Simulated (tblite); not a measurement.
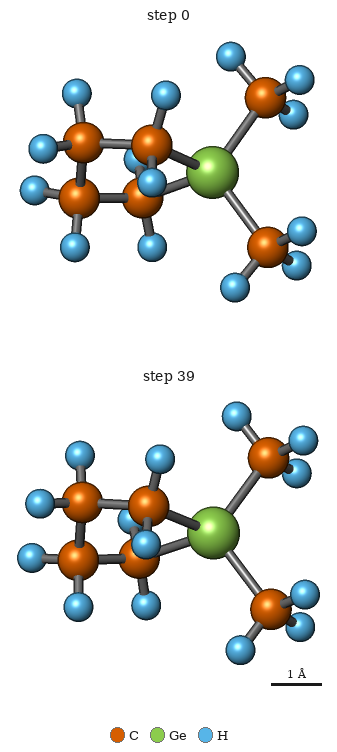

The structure of C₆H₁₄Ge before (top) and after (bottom) a relaxation, at one scale.

The picture is a ball-and-stick view, seen at a tilt.

Method: GFN2-xTB geometry optimisation, gas phase (tblite 0.8.0). 

> What changed between the two?

After 39 geometry steps the energy has fallen by 7.29 kcal/mol. The largest moves after the best rigid fit, 0.18 Å, are those of H atoms. By element the largest moves are H 0.18 Å, C 0.08 Å, Ge 0.02 Å. Some distances before and after: C–Ge 1.922 → 2.000 Å, C–Ge 1.947 → 1.992 Å, C–H 1.118 → 1.088 Å, C–C 1.547 → 1.528 Å. Among the angles between lasting bonds that change: Ge–C–H 111.2° → 114.5°, H–C–H 110.4° → 107.4°, C–Ge–C 93.6° → 91.1°.

Timing: the GFN2-xTB geometry optimisation behind this (21 atoms in its input) took 0.47 s of wall time on one thread of Arm Neoverse N1, with a peak memory of 0.18 GiB. The host was shared with other jobs, which can slow a run.
